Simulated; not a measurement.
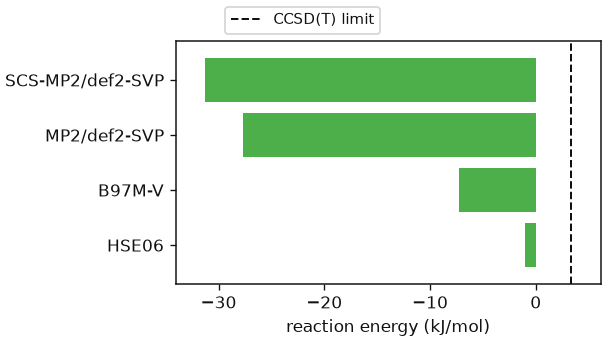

Electronic reaction energy of CH₃FTe (FC[TeH]) + CH₃FO (OCF) → C₂H₄F₂O (FCOCF) + H₂Te ([TeH2]) (SMILES in brackets) at several levels (functionals in def2-TZVPP unless a basis is named), isolated molecules at PBE0-D4 triple-zeta geometries, minima by their frequencies, no zero-point or thermal terms. The line is frozen-core CCSD(T) at the basis limit (MP2 extrapolated from triple and quadruple zeta, plus CCSD(T) less MP2 in a smaller set). No dispersion term is added to HSE06. The distance of SCS-MP2/def2-SVP and MP2/def2-SVP to the limit includes basis error. Core potentials past Kr. The limit lies 9.3 kJ/mol from CCSD(T)/def2-TZVPP, so the line itself is uncertain by a part of that.

### What range do the values span, the line included?

From −31.3 kJ/mol (SCS-MP2/def2-SVP) to 3.4 kJ/mol (CCSD(T) limit).

### Give the values.

| level | kJ/mol | less CCSD(T) limit |
| --- | --- | --- |
| SCS-MP2/def2-SVP | −31.3 | −34.7 |
| MP2/def2-SVP | −27.7 | −31.0 |
| B97M-V | −7.3 | −10.6 |
| HSE06 | −1.0 | −4.4 |
| CCSD(T) limit | 3.4 | 0.0 |

Caveats: outer-core shells are correlated without core-valence functions, which makes the correlated values less sure; spin-orbit coupling is left out, and with Te it can shift these values; one conformer of each flexible molecule.
